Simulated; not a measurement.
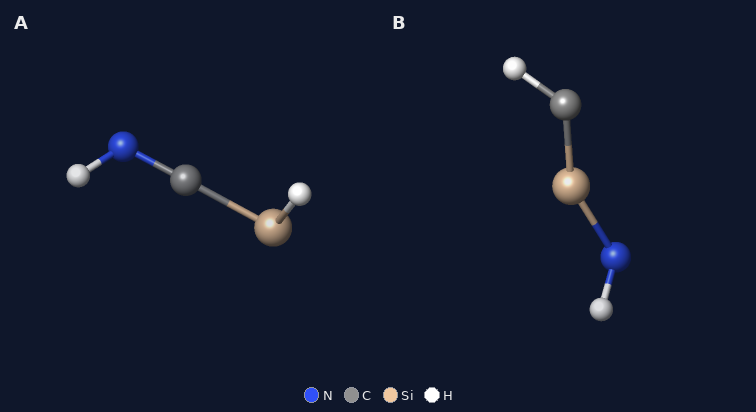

2 stationary structures of one formula. Charge −1, singlet. Geometries: PBE-D4/def2-SVPD. Electronic energies: PBE-D4/def2-SVPD, without zero-point energy. No frequency run is at hand to confirm each as a minimum.

> Which structure is the most stable?

A is lowest (C1); B lies 1.204 eV above it (C1).

Run times: of two timed runs behind this (inputs of 5 atoms), the shorter took 9.5 s of wall time and the longer 12 s, on 2 threads of Arm Neoverse V2. The hosts were shared, and the program was a development build.
